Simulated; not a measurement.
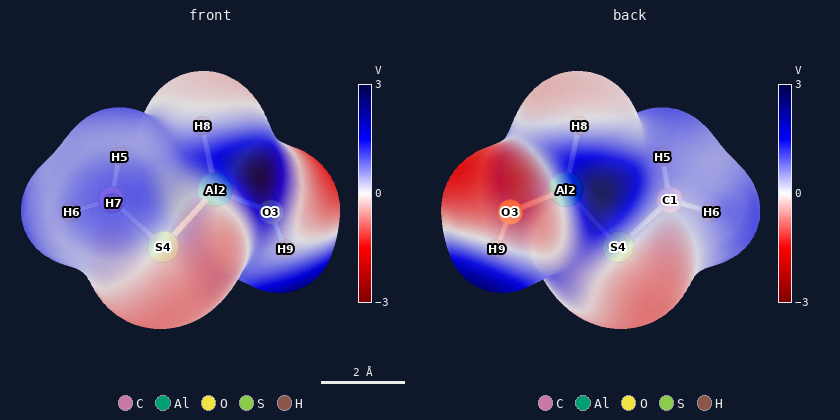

CH5AlOS. The molecular electrostatic potential painted on the density surface at 0.002 e/bohr³, seen from the front and from behind; red is negative and blue positive.

Geometry: r2SCAN-D4/def2-SVP.

Theory: isolated molecule in a Gaussian basis; Kohn-Sham density functional theory, functional PBE0.

```tsv
atom	x (Å)	y (Å)	z (Å)
C	-1.9029	1.9475	-1.9073
Al	-1.1264	0.6429	0.8101
O	-1.3792	0.0521	2.3824
S	-2.7651	1.5040	-0.3444
H	-0.8344	1.6877	-1.8820
H	-2.3809	1.4111	-2.7383
H	-2.0031	3.0292	-2.0708
H	0.3282	0.5508	0.2079
H	-2.1879	0.0282	2.8990
```

Question: Describe the electrostatic potential map.

Answer: The most negative region (about −1.4 V) lies over O3, the most positive (about +2.9 V) over Al2. O3 is a likely acceptor of a hydrogen bond.

Question: What dipole moment does the calculation give?

Answer: Its dipole moment is 1.00 D.

The run behind this (9 atoms in its input) needed 22 s (wall time) on one thread of Intel Xeon at 2.5 GHz (Skylake/Cascade Lake). The host was shared with other jobs. The program was a development build.
